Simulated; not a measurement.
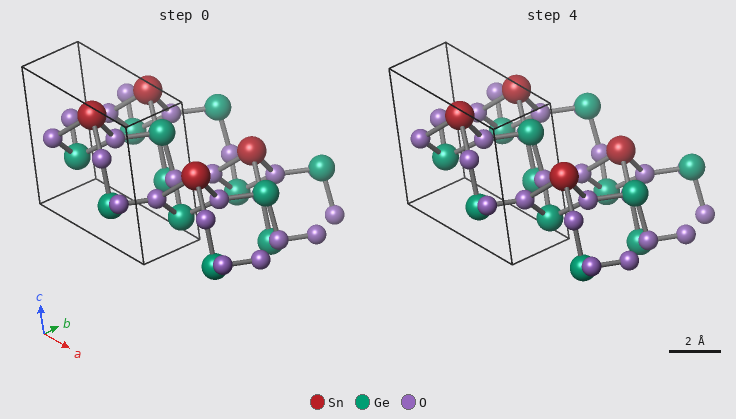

The structure of a crystal of SnGe3O4 (a generated structure, set up in P1) before (left) and after (right) a relaxation, at one scale.

A ball-and-stick model of the cell of the calculation, repeated 2 × 2 × 1 with one cell outlined, seen slightly off an axis.

Computed with an electronic-structure code, DFT PBE, scalar-relativistic, plane waves, PAW.

Input
```yaml
crystal:
  lattice:
    - [4.9898895611, -0.0015923669, 0.0041229077]
    - [-0.1192835299, 5.6070400482, 0.0328474271]
    - [-2.4165019769, -1.8978366174, 5.3231984098]
  atoms:
    - { symbol: Sn, position: [0.4087888656, 0.4128497889, 0.751348435] }
    - { symbol: Ge, position: [0.6868903393, 0.0833714508, 0.2749858548] }
    - { symbol: Ge, position: [0.0895299594, 0.5901405429, 0.2767509639] }
    - { symbol: Ge, position: [0.8111367004, 0.9053937439, 0.7139815874] }
    - { symbol: O, position: [0.9143965383, 0.8505791155, 0.4289362398] }
    - { symbol: O, position: [0.4670890516, 0.6603619926, 0.5621951245] }
    - { symbol: O, position: [0.0085437414, 0.3480445692, 0.4188699038] }
    - { symbol: O, position: [0.613623804, 0.1492587962, 0.5729318908] }
basis:
  ecutwfc: 420
kpoints:
  mp_grid: { grid: [6, 6, 6] }
hamiltonian:
  xc: pbe
scf:
  occupations: { method: gaussian, width: 0.02 }
output:
  forces: true
  stress: true
  eigenvalues: true
relax:
  adjacent_minimum: "off"
  f_tol: 0.01
  max_steps: 30
  cell: { stress_tol: 0.1, fix: [volume] }
```

Command:
```bash
dft run input.yaml --threads 4 --pin off --max-ram 8192MiB --backend cpu --events-out ev --progress --plain --runs-dir out
```

Question: Summarise the run.

Answer: The run was cut off at its time limit before the relaxation converged, so the last structure is only a point on the way. Sn1 moves most relative to the cell: 0.038 Å roughly along [1 0 3]. Largest moves by element: Sn 0.038 Å, Ge 0.036 Å, O 0.020 Å. The drawn cell changes at constant volume: a 4.990 → 5.010 Å (+0.4 %), b 5.608 → 5.668 Å (+1.1 %), c 6.146 → 6.066 Å (−1.3 %), α 107.2° → 107.0°, β 113.1° → 113.4°. Among the contacts that change: Sn1–O6 2.136 → 2.159 Å, Sn1–O7 2.150 → 2.172 Å, Ge2–O5 1.959 → 1.979 Å, Sn1–O8 2.102 → 2.122 Å. The space group stays P1 (No. 1). The energy falls by 4.1 meV per atom in 4 geometry steps. Largest force component: 0.5 eV/Å at the start, 0.022 eV/Å at the end. Pressure: 2.90 GPa at the start and 0.67 GPa at the end. Cost: 2.1 min on 4 threads of Arm Neoverse V1, on a shared host, peak memory 0.88 GiB.

Limits of the set-up: layers or molecules are held without a dispersion correction, so their spacing is unreliable.
